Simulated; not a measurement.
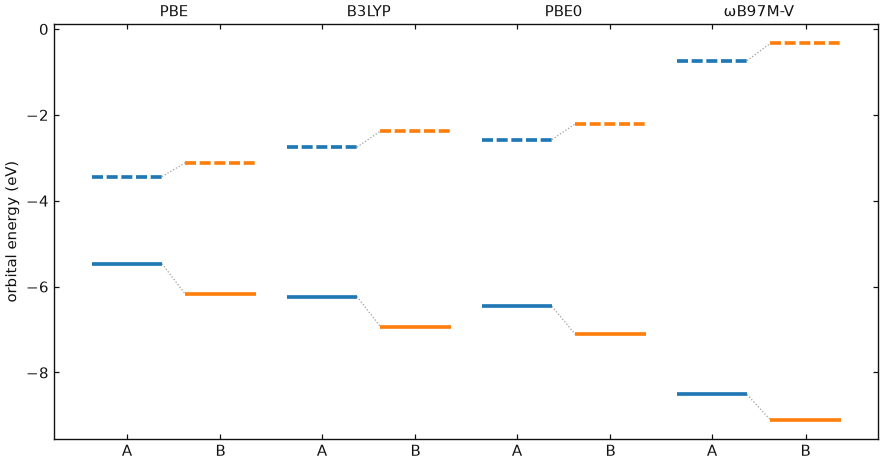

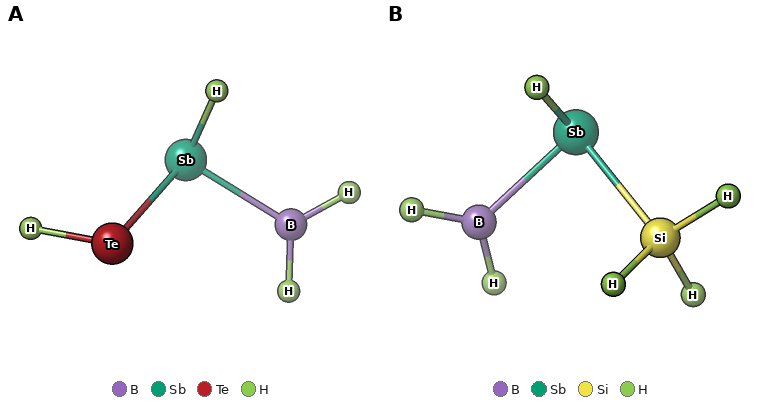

One change: A, BSbH₄Te (SMILES [BH2][SbH][TeH]), becomes B, BSiSbH₆ (SMILES [BH2][SbH][SiH3]). TeH on Sb is replaced by SiH₃. HOMO (solid) and LUMO (dashed) computed in def2-TZVPP at PBE0-D4/def2-TZVP geometries, both minima by their frequencies, gas phase.

Q: What does the change do to HOMO and LUMO?

A: PBE: the HOMO falls by 0.71 eV, the LUMO rises by 0.32 eV, and the separation goes from 2.03 to 3.06 eV. B3LYP: the HOMO falls by 0.70 eV, the LUMO rises by 0.37 eV, and the separation goes from 3.48 to 4.55 eV. PBE0: the HOMO falls by 0.65 eV, the LUMO rises by 0.37 eV, and the separation goes from 3.88 to 4.91 eV. ωB97M-V: the HOMO falls by 0.59 eV, the LUMO rises by 0.40 eV, and the separation goes from 7.77 to 8.77 eV.

Q: Do the functionals agree on the effect?

A: They agree on the direction for both levels; the HOMO shift lies between −0.71 and −0.59 eV and the LUMO shift between 0.32 and 0.40 eV, while the separations themselves differ by up to 5.7 eV between functionals.

Note: core potentials past krypton; spin-orbit coupling is left out, and with Sb and Te it can shift these values.
